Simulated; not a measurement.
# Geometry relaxation of SiCl

- system: SiCl, multiplicity 2
- method: r2SCAN/def2-SVP, UKS

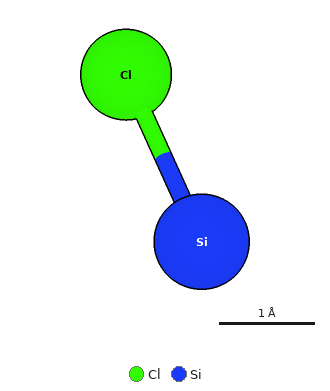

Fig. 1: The input geometry (ball-and-stick view, seen at an oblique angle).

**Input file**
```yaml
basis:
  gaussian:
    orbitals: def2-SVP
crystal:
  periodic: [false, false, false]
  atoms:
    - {symbol: Cl, position_ang: [0.293800, 1.603800, 0.338000]}
    - {symbol: Si, position_ang: [-0.770100, -0.010400, -0.422000]}
magnetization:
  spin_polarized: true
  initial_magnetization: 1
hamiltonian:
  xc: r2scan
relax: {}
```

Hardware: 1 thread of Arm Neoverse V1, 112 GiB of memory available, shared host.

Launched with:
```bash
dft run input.yaml --threads 1 --pin off --max-ram 3480MiB --events-out events.jsonl --progress --plain --runs-dir runs
```

**What the program printed**
```
The last accepted step is kept in runs//last_step.txt (removed where the run ends without a failure and the disk answers)
Functional definition: r2SCAN
  name "r2SCAN"
  parameter k0 = 0.174
  parameter k1 = 0.065
  parameter a1 = 4.9479
  exchange = r2scan_x(k0 = k0, k1 = k1, a1 = a1)
  correlation = r2scan_c
391 factors; their error is unknown
mean field evaluation 1: about -20391.1253 eV, gradient 5.5e0 eV
mean field evaluation 2: about -20390.9760 eV, gradient 7.5e0 eV
mean field evaluation 4: about -20391.3225 eV, gradient 4.1e-1 eV
mean field evaluation 8: about -20391.2824 eV, gradient 4.6e-3 eV
mean field evaluation 16: about -20391.2818 eV, gradient 1.5e-1 eV
mean field -20391.28238066 eV, -749.3658057816 hartree, gradient 5.7e-5 eV, S^2 0.757124; 3 other end points of the search recorded, 0 dependent functions left out
the calculation of the forces begins
reference -20391.28238740 eV, -749.3658060292 hartree; 16, 15 occupied and 20, 21 virtual orbitals, 391 factors
relax step   1: F+E_penalty+E_count = -20391.28238066 eV  Δ(F+E_penalty+E_count) = +0.000e0 eV  max|allowed force component| = 1.717e-1 eV/Å  Δτ_max = 0.0000 Å  (52 SCF iters, accepted)
these checks for a lower state are left out or cut short: starts, cluster_reference, orbital_swaps, neighbouring_geometries, increment
391 factors; their error is unknown
mean field evaluation 32: about -20391.2838 eV, gradient 1.0e-5 eV
mean field -20391.28380195 eV, -749.3658580131 hartree, gradient 1.0e-5 eV, S^2 0.757121; 0 other end points of the search recorded, 0 dependent functions left out
the calculation of the forces begins
reference -20391.28380868 eV, -749.3658582605 hartree; 16, 15 occupied and 20, 21 virtual orbitals, 391 factors
relax step   2: F+E_penalty+E_count = -20391.28380195 eV  Δ(F+E_penalty+E_count) = -1.421e-3 eV  max|allowed force component| = 2.326e-2 eV/Å  Δτ_max = 0.0057 Å  (34 SCF iters, accepted)
these checks for a lower state are left out or cut short: starts, cluster_reference, orbital_swaps, neighbouring_geometries, increment
391 factors; their error is unknown
mean field -20391.28382942 eV, -749.3658590226 hartree, gradient 6.7e-5 eV, S^2 0.757121; 0 other end points of the search recorded, 0 dependent functions left out
the calculation of the forces begins
reference -20391.28383615 eV, -749.3658592699 hartree; 16, 15 occupied and 20, 21 virtual orbitals, 391 factors
relax step   3: F+E_penalty+E_count = -20391.28382942 eV  Δ(F+E_penalty+E_count) = -2.747e-5 eV  max|allowed force component| = 8.015e-4 eV/Å  Δτ_max = 0.0009 Å  (24 SCF iters, accepted)
391 factors; their error is unknown
mean field evaluation 64: about -20391.2838 eV, gradient 6.7e-5 eV
```

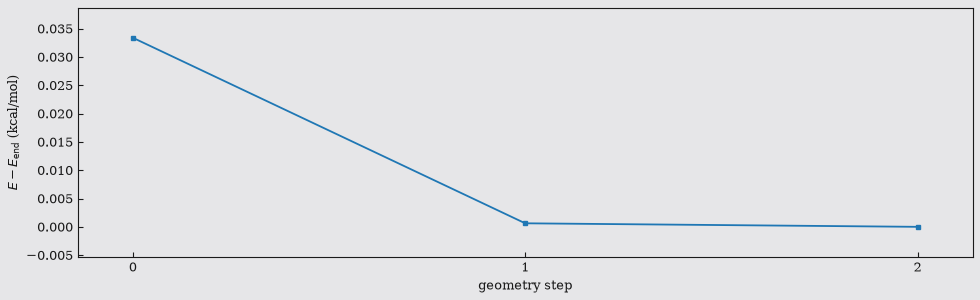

Fig. 2: Progress of the relaxation, step by step (the first geometry is step 0 here and step 1 in the log). The largest moves after the best rigid fit, 0.007 Å, are those of Cl1 and Si2. Largest moves by element: Cl 0.007 Å, Si 0.007 Å. Among the contacts that change: Cl1–Si2 2.077 → 2.090 Å. The energy falls by 0.03 kcal/mol in 2 geometry steps. The largest force component goes from 0.17 to 0.0008 eV/Å. (Atoms are counted from 1 in the order of the input.)

```
mean field -20391.28382942 eV, -749.3658590226 hartree, gradient 6.7e-5 eV, S^2 0.757121; 4 other end points of the search recorded, 0 dependent functions left out
the calculation of the forces begins
reference -20391.28383615 eV, -749.3658592699 hartree; 16, 15 occupied and 20, 21 virtual orbitals, 391 factors
Total energy: -20391.28383615 eV, -749.3658592699 hartree
Atom 0 at     0.297175     1.608921     0.340411 Å, force     0.000528     0.000802     0.000377 eV/Å
Atom 1 at    -0.773475    -0.015521    -0.424411 Å, force    -0.000528    -0.000802    -0.000377 eV/Å
Dipole moment:    -0.082041    -0.124477    -0.058606 e Å
```

**Trajectory as extended XYZ (Å, eV, eV/Å), 3 frames, from step=1 to step=3**
```
2
Properties=species:S:1:pos:R:3:forces:R:3 step=1 energy=-20391.28238
Cl    0.2938    1.6038    0.3380    0.1132   0.1717   0.0808
Si   -0.7701   -0.0104   -0.4220   -0.1132  -0.1717  -0.0808
2
Properties=species:S:1:pos:R:3:forces:R:3 step=2 energy=-20391.28380
Cl    0.2967    1.6082    0.3401    0.0153   0.0233   0.0109
Si   -0.7730   -0.0148   -0.4241   -0.0153  -0.0233  -0.0109
2
Properties=species:S:1:pos:R:3:forces:R:3 step=3 energy=-20391.28383
Cl    0.2972    1.6089    0.3404    0.0005   0.0008   0.0004
Si   -0.7735   -0.0155   -0.4244   -0.0005  -0.0008  -0.0004
```

**Results in brief**

```json
{"quantity": "outcome", "value": "converged"}
{"quantity": "total energy", "value": "−749.365859 hartree"}
{"quantity": "basis functions", "value": "36"}
{"quantity": "largest force", "value": "0.001 eV/Å"}
{"quantity": "⟨S²⟩", "value": "0.757"}
{"quantity": "SCF solution under orbital rotations", "value": "stable"}
{"quantity": "dipole moment", "value": "0.77 D"}
{"quantity": "wall time", "value": "9.9 s"}
{"quantity": "peak memory", "value": "0.11 GiB"}
```
